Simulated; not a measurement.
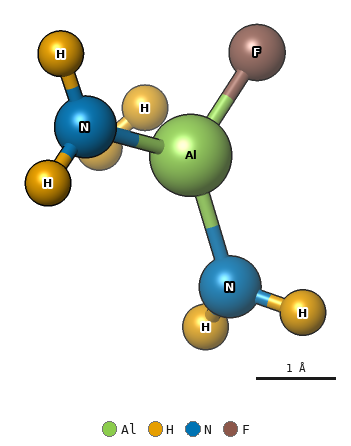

*The starting structure (ball-and-stick view, seen at a tilt). Sticks mark near contacts.*

Bond lengths as drawn: Al–F 1.67 Å, Al–N 1.76 to 1.78 Å, H–H 0.78 Å and H–N 1.02 Å.

# AlN2H6F: molecular dynamics (part 1 of 4)

System: AlN2H6F.
Method: RKS LDA/6-31G*.

It belongs to a series of runs on one base structure; here: dynamics from the highest image of the converged band.

The input:
```yaml
crystal:
  periodic: [false, false, false]
  atoms:
    - { symbol: Al, position_ang: [0.060737, 0.749455, -0.410057] }
    - { symbol: H, position_ang: [-0.161845, -0.295532, 1.681964] }
    - { symbol: "N", position_ang: [1.625673, 0.075018, -0.863668] }
    - { symbol: H, position_ang: [1.720014, -0.690452, -1.531523] }
    - { symbol: H, position_ang: [2.534029, 0.460083, -0.603497] }
    - { symbol: "N", position_ang: [-1.456644, 0.02754, -0.998448] }
    - { symbol: H, position_ang: [-1.994099, -0.629155, -0.429904] }
    - { symbol: H, position_ang: [-2.09613, 0.554438, -1.596012] }
    - { symbol: F, position_ang: [0.108596, 2.175092, 0.449978] }
    - { symbol: H, position_ang: [-0.20333, 0.471712, 1.783166] }
basis:
  gaussian: { orbitals: "6-31G*" }
hamiltonian:
  xc: lda
md:
  timestep: 0.5
  n_steps: 200
  ensemble: nve
  temperature: 100.0
  initial_velocities: maxwell_boltzmann
  seed: 10775
```

Launch command:
```bash
dft run input.yaml --threads 1 --pin off --max-ram 2048MiB --backend cpu --events-out ev --progress --plain --runs-dir out
```

What the program printed:
```
Engine: dft, aarch64-unknown-linux-gnu
Functional definition: SPW92
  exchange = slater_x
  correlation = pw_c
968 factors; their error is unknown
mean field evaluation 1: about -12304.0374 eV, gradient 9.7e1 eV
mean field evaluation 2: about -12238.4429 eV, gradient 1.7e2 eV
mean field evaluation 4: about -12321.2488 eV, gradient 2.2e1 eV
mean field evaluation 8: about -12321.9953 eV, gradient 6.8e-2 eV
mean field evaluation 16: about -12321.9660 eV, gradient 4.8e-5 eV
mean field -12321.96596486 eV, -452.8238970800 hartree, gradient 4.8e-5 eV, S^2 0.000000; 0 other end points of the search recorded, 0 dependent functions left out
the calculation of the forces begins
reference -12321.96601052 eV, -452.8238987580 hartree; 21, 21 occupied and 55, 55 virtual orbitals, 968 factors
md step     0: t =     0.00 fs  T =   100.0 K  F+E_penalty+E_count = -12321.96596486 eV  E_kin = 0.103408 eV  conserved = -12321.86255686 eV  (25 SCF iters)
these checks for a lower state are left out or cut short: starts, cluster_reference, orbital_swaps, neighbouring_geometries, increment
968 factors; their error is unknown
mean field -12321.96472273 eV, -452.8238514325 hartree, gradient 5.5e-6 eV, S^2 0.000000; 0 other end points of the search recorded, 0 dependent functions left out
the calculation of the forces begins
reference -12321.96476840 eV, -452.8238531111 hartree; 21, 21 occupied and 55, 55 virtual orbitals, 968 factors
md step     1: t =     0.50 fs  T =    98.8 K  F+E_penalty+E_count = -12321.96472273 eV  E_kin = 0.102195 eV  conserved = -12321.86252753 eV  (29 SCF iters)
[... from here on the SCF iterations and repeated set-up lines of each step are left out, up to the last step ...]
md step     2: t =     1.00 fs  T =    95.6 K  F+E_penalty+E_count = -12321.96128419 eV  E_kin = 0.098830 eV  conserved = -12321.86245463 eV  (29 SCF iters)
md step     3: t =     1.50 fs  T =    91.3 K  F+E_penalty+E_count = -12321.95677461 eV  E_kin = 0.094404 eV  conserved = -12321.86237071 eV  (29 SCF iters)
md step     4: t =     2.00 fs  T =    87.2 K  F+E_penalty+E_count = -12321.95249090 eV  E_kin = 0.090177 eV  conserved = -12321.86231364 eV  (29 SCF iters)
md step     5: t =     2.50 fs  T =    84.1 K  F+E_penalty+E_count = -12321.94931616 eV  E_kin = 0.087008 eV  conserved = -12321.86230809 eV  (30 SCF iters)
md step     6: t =     3.00 fs  T =    82.2 K  F+E_penalty+E_count = -12321.94734176 eV  E_kin = 0.084989 eV  conserved = -12321.86235279 eV  (29 SCF iters)
md step     7: t =     3.50 fs  T =    80.7 K  F+E_penalty+E_count = -12321.94588431 eV  E_kin = 0.083462 eV  conserved = -12321.86242243 eV  (29 SCF iters)
md step     8: t =     4.00 fs  T =    78.7 K  F+E_penalty+E_count = -12321.94387165 eV  E_kin = 0.081390 eV  conserved = -12321.86248176 eV  (29 SCF iters)
md step     9: t =     4.50 fs  T =    75.3 K  F+E_penalty+E_count = -12321.94038816 eV  E_kin = 0.077886 eV  conserved = -12321.86250240 eV  (29 SCF iters)
md step    10: t =     5.00 fs  T =    70.2 K  F+E_penalty+E_count = -12321.93511725 eV  E_kin = 0.072643 eV  conserved = -12321.86247447 eV  (29 SCF iters)
md step    11: t =     5.50 fs  T =    63.9 K  F+E_penalty+E_count = -12321.92849870 eV  E_kin = 0.066090 eV  conserved = -12321.86240880 eV  (29 SCF iters)
md step    12: t =     6.00 fs  T =    57.3 K  F+E_penalty+E_count = -12321.92156085 eV  E_kin = 0.059229 eV  conserved = -12321.86233172 eV  (29 SCF iters)
md step    13: t =     6.50 fs  T =    51.5 K  F+E_penalty+E_count = -12321.91551296 eV  E_kin = 0.053240 eV  conserved = -12321.86227298 eV  (29 SCF iters)
md step    14: t =     7.00 fs  T =    47.4 K  F+E_penalty+E_count = -12321.91127265 eV  E_kin = 0.049017 eV  conserved = -12321.86225538 eV  (22 SCF iters)
md step    15: t =     7.50 fs  T =    45.3 K  F+E_penalty+E_count = -12321.90911508 eV  E_kin = 0.046831 eV  conserved = -12321.86228405 eV  (22 SCF iters)
md step    16: t =     8.00 fs  T =    44.7 K  F+E_penalty+E_count = -12321.90859543 eV  E_kin = 0.046251 eV  conserved = -12321.86234424 eV  (29 SCF iters)
md step    17: t =     8.50 fs  T =    44.8 K  F+E_penalty+E_count = -12321.90877919 eV  E_kin = 0.046371 eV  conserved = -12321.86240790 eV  (27 SCF iters)
md step    18: t =     9.00 fs  T =    44.7 K  F+E_penalty+E_count = -12321.90867818 eV  E_kin = 0.046232 eV  conserved = -12321.86244644 eV  (29 SCF iters)
md step    19: t =     9.50 fs  T =    43.8 K  F+E_penalty+E_count = -12321.90769333 eV  E_kin = 0.045250 eV  conserved = -12321.86244374 eV  (28 SCF iters)
md step    20: t =    10.00 fs  T =    42.0 K  F+E_penalty+E_count = -12321.90586470 eV  E_kin = 0.043462 eV  conserved = -12321.86240281 eV  (29 SCF iters)
md step    21: t =    10.50 fs  T =    40.1 K  F+E_penalty+E_count = -12321.90382516 eV  E_kin = 0.041482 eV  conserved = -12321.86234348 eV  (28 SCF iters)
md step    22: t =    11.00 fs  T =    38.9 K  F+E_penalty+E_count = -12321.90249365 eV  E_kin = 0.040201 eV  conserved = -12321.86229274 eV  (29 SCF iters)
md step    23: t =    11.50 fs  T =    39.1 K  F+E_penalty+E_count = -12321.90265615 eV  E_kin = 0.040383 eV  conserved = -12321.86227283 eV  (22 SCF iters)
md step    24: t =    12.00 fs  T =    40.9 K  F+E_penalty+E_count = -12321.90462041 eV  E_kin = 0.042329 eV  conserved = -12321.86229191 eV  (22 SCF iters)
md step    25: t =    12.50 fs  T =    44.2 K  F+E_penalty+E_count = -12321.90808769 eV  E_kin = 0.045746 eV  conserved = -12321.86234167 eV  (22 SCF iters)
md step    26: t =    13.00 fs  T =    48.2 K  F+E_penalty+E_count = -12321.91228172 eV  E_kin = 0.049880 eV  conserved = -12321.86240178 eV  (29 SCF iters)
md step    27: t =    13.50 fs  T =    52.0 K  F+E_penalty+E_count = -12321.91626249 eV  E_kin = 0.053813 eV  conserved = -12321.86244917 eV  (29 SCF iters)
md step    28: t =    14.00 fs  T =    54.9 K  F+E_penalty+E_count = -12321.91928212 eV  E_kin = 0.056814 eV  conserved = -12321.86246837 eV  (29 SCF iters)
md step    29: t =    14.50 fs  T =    56.7 K  F+E_penalty+E_count = -12321.92103582 eV  E_kin = 0.058581 eV  conserved = -12321.86245490 eV  (29 SCF iters)
md step    30: t =    15.00 fs  T =    57.4 K  F+E_penalty+E_count = -12321.92173004 eV  E_kin = 0.059313 eV  conserved = -12321.86241683 eV  (30 SCF iters)
md step    31: t =    15.50 fs  T =    57.6 K  F+E_penalty+E_count = -12321.92195600 eV  E_kin = 0.059585 eV  conserved = -12321.86237101 eV  (30 SCF iters)
md step    32: t =    16.00 fs  T =    58.1 K  F+E_penalty+E_count = -12321.92242692 eV  E_kin = 0.060090 eV  conserved = -12321.86233662 eV  (22 SCF iters)
md step    33: t =    16.50 fs  T =    59.3 K  F+E_penalty+E_count = -12321.92367680 eV  E_kin = 0.061348 eV  conserved = -12321.86232856 eV  (22 SCF iters)
md step    34: t =    17.00 fs  T =    61.4 K  F+E_penalty+E_count = -12321.92582855 eV  E_kin = 0.063477 eV  conserved = -12321.86235163 eV  (23 SCF iters)
md step    35: t =    17.50 fs  T =    63.9 K  F+E_penalty+E_count = -12321.92851768 eV  E_kin = 0.066119 eV  conserved = -12321.86239881 eV  (30 SCF iters)
md step    36: t =    18.00 fs  T =    66.3 K  F+E_penalty+E_count = -12321.93100281 eV  E_kin = 0.068549 eV  conserved = -12321.86245335 eV  (30 SCF iters)
md step    37: t =    18.50 fs  T =    67.6 K  F+E_penalty+E_count = -12321.93243089 eV  E_kin = 0.069937 eV  conserved = -12321.86249377 eV  (26 SCF iters)
md step    38: t =    19.00 fs  T =    67.4 K  F+E_penalty+E_count = -12321.93217107 eV  E_kin = 0.069668 eV  conserved = -12321.86250267 eV  (30 SCF iters)
md step    39: t =    19.50 fs  T =    65.4 K  F+E_penalty+E_count = -12321.93008863 eV  E_kin = 0.067615 eV  conserved = -12321.86247384 eV  (30 SCF iters)
md step    40: t =    20.00 fs  T =    62.1 K  F+E_penalty+E_count = -12321.92663579 eV  E_kin = 0.064218 eV  conserved = -12321.86241777 eV  (30 SCF iters)
md step    41: t =    20.50 fs  T =    58.3 K  F+E_penalty+E_count = -12321.92268740 eV  E_kin = 0.060329 eV  conserved = -12321.86235791 eV  (30 SCF iters)
md step    42: t =    21.00 fs  T =    55.0 K  F+E_penalty+E_count = -12321.91917489 eV  E_kin = 0.056854 eV  conserved = -12321.86232062 eV  (22 SCF iters)
md step    43: t =    21.50 fs  T =    52.6 K  F+E_penalty+E_count = -12321.91668243 eV  E_kin = 0.054361 eV  conserved = -12321.86232149 eV  (23 SCF iters)
md step    44: t =    22.00 fs  T =    51.1 K  F+E_penalty+E_count = -12321.91520575 eV  E_kin = 0.052848 eV  conserved = -12321.86235777 eV  (23 SCF iters)
md step    45: t =    22.50 fs  T =    50.1 K  F+E_penalty+E_count = -12321.91418636 eV  E_kin = 0.051775 eV  conserved = -12321.86241152 eV  (23 SCF iters)
md step    46: t =    23.00 fs  T =    48.7 K  F+E_penalty+E_count = -12321.91278783 eV  E_kin = 0.050330 eV  conserved = -12321.86245823 eV  (30 SCF iters)
md step    47: t =    23.50 fs  T =    46.2 K  F+E_penalty+E_count = -12321.91027954 eV  E_kin = 0.047803 eV  conserved = -12321.86247670 eV  (30 SCF iters)
md step    48: t =    24.00 fs  T =    42.5 K  F+E_penalty+E_count = -12321.90636969 eV  E_kin = 0.043913 eV  conserved = -12321.86245696 eV  (31 SCF iters)
md step    49: t =    24.50 fs  T =    37.7 K  F+E_penalty+E_count = -12321.90136535 eV  E_kin = 0.038962 eV  conserved = -12321.86240340 eV  (31 SCF iters)
md step    50: t =    25.00 fs  T =    32.7 K  F+E_penalty+E_count = -12321.89610180 eV  E_kin = 0.033767 eV  conserved = -12321.86233457 eV  (23 SCF iters)
md step    51: t =    25.50 fs  T =    28.4 K  F+E_penalty+E_count = -12321.89164936 eV  E_kin = 0.029372 eV  conserved = -12321.86227757 eV  (23 SCF iters)
md step    52: t =    26.00 fs  T =    25.8 K  F+E_penalty+E_count = -12321.88888986 eV  E_kin = 0.026632 eV  conserved = -12321.86225738 eV  (22 SCF iters)
md step    53: t =    26.50 fs  T =    25.0 K  F+E_penalty+E_count = -12321.88813120 eV  E_kin = 0.025847 eV  conserved = -12321.86228450 eV  (23 SCF iters)
md step    54: t =    27.00 fs  T =    25.7 K  F+E_penalty+E_count = -12321.88895010 eV  E_kin = 0.026603 eV  conserved = -12321.86234755 eV  (23 SCF iters)
md step    55: t =    27.50 fs  T =    27.0 K  F+E_penalty+E_count = -12321.89037186 eV  E_kin = 0.027955 eV  conserved = -12321.86241680 eV  (23 SCF iters)
md step    56: t =    28.00 fs  T =    27.9 K  F+E_penalty+E_count = -12321.89132986 eV  E_kin = 0.028871 eV  conserved = -12321.86245842 eV  (30 SCF iters)
md step    57: t =    28.50 fs  T =    27.8 K  F+E_penalty+E_count = -12321.89118715 eV  E_kin = 0.028736 eV  conserved = -12321.86245160 eV  (26 SCF iters)
md step    58: t =    29.00 fs  T =    26.7 K  F+E_penalty+E_count = -12321.89005486 eV  E_kin = 0.027655 eV  conserved = -12321.86239965 eV  (30 SCF iters)
md step    59: t =    29.50 fs  T =    25.5 K  F+E_penalty+E_count = -12321.88874035 eV  E_kin = 0.026412 eV  conserved = -12321.86232839 eV  (22 SCF iters)
md step    60: t =    30.00 fs  T =    25.2 K  F+E_penalty+E_count = -12321.88834995 eV  E_kin = 0.026077 eV  conserved = -12321.86227269 eV  (23 SCF iters)
md step    61: t =    30.50 fs  T =    26.6 K  F+E_penalty+E_count = -12321.88974929 eV  E_kin = 0.027490 eV  conserved = -12321.86225926 eV  (22 SCF iters)
md step    62: t =    31.00 fs  T =    29.8 K  F+E_penalty+E_count = -12321.89314894 eV  E_kin = 0.030855 eV  conserved = -12321.86229421 eV  (23 SCF iters)
md step    63: t =    31.50 fs  T =    34.5 K  F+E_penalty+E_count = -12321.89800697 eV  E_kin = 0.035645 eV  conserved = -12321.86236160 eV  (23 SCF iters)
md step    64: t =    32.00 fs  T =    39.5 K  F+E_penalty+E_count = -12321.90327272 eV  E_kin = 0.040840 eV  conserved = -12321.86243245 eV  (30 SCF iters)
md step    65: t =    32.50 fs  T =    43.9 K  F+E_penalty+E_count = -12321.90783677 eV  E_kin = 0.045359 eV  conserved = -12321.86247820 eV  (30 SCF iters)
md step    66: t =    33.00 fs  T =    46.9 K  F+E_penalty+E_count = -12321.91097848 eV  E_kin = 0.048496 eV  conserved = -12321.86248224 eV  (30 SCF iters)
md step    67: t =    33.50 fs  T =    48.5 K  F+E_penalty+E_count = -12321.91262719 eV  E_kin = 0.050181 eV  conserved = -12321.86244623 eV  (30 SCF iters)
md step    68: t =    34.00 fs  T =    49.3 K  F+E_penalty+E_count = -12321.91333910 eV  E_kin = 0.050950 eV  conserved = -12321.86238873 eV  (30 SCF iters)
md step    69: t =    34.50 fs  T =    50.0 K  F+E_penalty+E_count = -12321.91400762 eV  E_kin = 0.051670 eV  conserved = -12321.86233715 eV  (29 SCF iters)
md step    70: t =    35.00 fs  T =    51.4 K  F+E_penalty+E_count = -12321.91543350 eV  E_kin = 0.053117 eV  conserved = -12321.86231620 eV  (22 SCF iters)
md step    71: t =    35.50 fs  T =    53.8 K  F+E_penalty+E_count = -12321.91794188 eV  E_kin = 0.055605 eV  conserved = -12321.86233643 eV  (22 SCF iters)
md step    72: t =    36.00 fs  T =    56.9 K  F+E_penalty+E_count = -12321.92121908 eV  E_kin = 0.058829 eV  conserved = -12321.86238974 eV  (22 SCF iters)
md step    73: t =    36.50 fs  T =    59.9 K  F+E_penalty+E_count = -12321.92444055 eV  E_kin = 0.061987 eV  conserved = -12321.86245311 eV  (29 SCF iters)
md step    74: t =    37.00 fs  T =    62.0 K  F+E_penalty+E_count = -12321.92662927 eV  E_kin = 0.064130 eV  conserved = -12321.86249883 eV  (29 SCF iters)
md step    75: t =    37.50 fs  T =    62.4 K  F+E_penalty+E_count = -12321.92708178 eV  E_kin = 0.064574 eV  conserved = -12321.86250759 eV  (29 SCF iters)
md step    76: t =    38.00 fs  T =    61.1 K  F+E_penalty+E_count = -12321.92566808 eV  E_kin = 0.063191 eV  conserved = -12321.86247682 eV  (29 SCF iters)
md step    77: t =    38.50 fs  T =    58.5 K  F+E_penalty+E_count = -12321.92287167 eV  E_kin = 0.060450 eV  conserved = -12321.86242133 eV  (26 SCF iters)
md step    78: t =    39.00 fs  T =    55.3 K  F+E_penalty+E_count = -12321.91955503 eV  E_kin = 0.057188 eV  conserved = -12321.86236733 eV  (29 SCF iters)
md step    79: t =    39.50 fs  T =    52.4 K  F+E_penalty+E_count = -12321.91656111 eV  E_kin = 0.054223 eV  conserved = -12321.86233802 eV  (22 SCF iters)
md step    80: t =    40.00 fs  T =    50.3 K  F+E_penalty+E_count = -12321.91435295 eV  E_kin = 0.052010 eV  conserved = -12321.86234302 eV  (22 SCF iters)
md step    81: t =    40.50 fs  T =    48.8 K  F+E_penalty+E_count = -12321.91286271 eV  E_kin = 0.050488 eV  conserved = -12321.86237464 eV  (22 SCF iters)
md step    82: t =    41.00 fs  T =    47.6 K  F+E_penalty+E_count = -12321.91160686 eV  E_kin = 0.049193 eV  conserved = -12321.86241383 eV  (29 SCF iters)
md step    83: t =    41.50 fs  T =    46.0 K  F+E_penalty+E_count = -12321.90997733 eV  E_kin = 0.047536 eV  conserved = -12321.86244126 eV  (29 SCF iters)
md step    84: t =    42.00 fs  T =    43.6 K  F+E_penalty+E_count = -12321.90754127 eV  E_kin = 0.045095 eV  conserved = -12321.86244635 eV  (29 SCF iters)
md step    85: t =    42.50 fs  T =    40.4 K  F+E_penalty+E_count = -12321.90421258 eV  E_kin = 0.041784 eV  conserved = -12321.86242880 eV  (29 SCF iters)
md step    86: t =    43.00 fs  T =    36.6 K  F+E_penalty+E_count = -12321.90026017 eV  E_kin = 0.037864 eV  conserved = -12321.86239592 eV  (29 SCF iters)
md step    87: t =    43.50 fs  T =    32.7 K  F+E_penalty+E_count = -12321.89619829 eV  E_kin = 0.033841 eV  conserved = -12321.86235760 eV  (29 SCF iters)
md step    88: t =    44.00 fs  T =    29.3 K  F+E_penalty+E_count = -12321.89262862 eV  E_kin = 0.030305 eV  conserved = -12321.86232410 eV  (22 SCF iters)
md step    89: t =    44.50 fs  T =    26.9 K  F+E_penalty+E_count = -12321.89007467 eV  E_kin = 0.027770 eV  conserved = -12321.86230497 eV  (22 SCF iters)
md step    90: t =    45.00 fs  T =    25.7 K  F+E_penalty+E_count = -12321.88883124 eV  E_kin = 0.026525 eV  conserved = -12321.86230670 eV  (21 SCF iters)
md step    91: t =    45.50 fs  T =    25.7 K  F+E_penalty+E_count = -12321.88886615 eV  E_kin = 0.026537 eV  conserved = -12321.86232918 eV  (22 SCF iters)
md step    92: t =    46.00 fs  T =    26.6 K  F+E_penalty+E_count = -12321.88982786 eV  E_kin = 0.027464 eV  conserved = -12321.86236358 eV  (22 SCF iters)
md step    93: t =    46.50 fs  T =    27.8 K  F+E_penalty+E_count = -12321.89118598 eV  E_kin = 0.028791 eV  conserved = -12321.86239474 eV  (29 SCF iters)
md step    94: t =    47.00 fs  T =    29.1 K  F+E_penalty+E_count = -12321.89246339 eV  E_kin = 0.030055 eV  conserved = -12321.86240845 eV  (29 SCF iters)
md step    95: t =    47.50 fs  T =    30.0 K  F+E_penalty+E_count = -12321.89345231 eV  E_kin = 0.031053 eV  conserved = -12321.86239892 eV  (29 SCF iters)
md step    96: t =    48.00 fs  T =    30.9 K  F+E_penalty+E_count = -12321.89430286 eV  E_kin = 0.031931 eV  conserved = -12321.86237171 eV  (29 SCF iters)
md step    97: t =    48.50 fs  T =    32.0 K  F+E_penalty+E_count = -12321.89543830 eV  E_kin = 0.033098 eV  conserved = -12321.86234041 eV  (23 SCF iters)
md step    98: t =    49.00 fs  T =    33.9 K  F+E_penalty+E_count = -12321.89734567 eV  E_kin = 0.035026 eV  conserved = -12321.86231956 eV  (26 SCF iters)
md step    99: t =    49.50 fs  T =    36.8 K  F+E_penalty+E_count = -12321.90035062 eV  E_kin = 0.038032 eV  conserved = -12321.86231832 eV  (23 SCF iters)
md step   100: t =    50.00 fs  T =    40.7 K  F+E_penalty+E_count = -12321.90447324 eV  E_kin = 0.042135 eV  conserved = -12321.86233779 eV  (22 SCF iters)
md step   101: t =    50.50 fs  T =    45.5 K  F+E_penalty+E_count = -12321.90940401 eV  E_kin = 0.047031 eV  conserved = -12321.86237313 eV  (22 SCF iters)
md step   102: t =    51.00 fs  T =    50.4 K  F+E_penalty+E_count = -12321.91458123 eV  E_kin = 0.052166 eV  conserved = -12321.86241485 eV  (30 SCF iters)
md step   103: t =    51.50 fs  T =    55.0 K  F+E_penalty+E_count = -12321.91934253 eV  E_kin = 0.056892 eV  conserved = -12321.86245072 eV  (29 SCF iters)
md step   104: t =    52.00 fs  T =    58.7 K  F+E_penalty+E_count = -12321.92312107 eV  E_kin = 0.060653 eV  conserved = -12321.86246833 eV  (29 SCF iters)
md step   105: t =    52.50 fs  T =    61.1 K  F+E_penalty+E_count = -12321.92564033 eV  E_kin = 0.063180 eV  conserved = -12321.86246017 eV  (29 SCF iters)
md step   106: t =    53.00 fs  T =    62.5 K  F+E_penalty+E_count = -12321.92702796 eV  E_kin = 0.064599 eV  conserved = -12321.86242884 eV  (29 SCF iters)
md step   107: t =    53.50 fs  T =    63.2 K  F+E_penalty+E_count = -12321.92777012 eV  E_kin = 0.065382 eV  conserved = -12321.86238850 eV  (29 SCF iters)
```

Timing: the LDA/6-31G* dynamics run behind this (10 atoms in its input) took 5.4 min of wall time on one thread of Arm Neoverse V1, with a peak memory of 0.11 GiB. The host was shared, and the program was a development build.
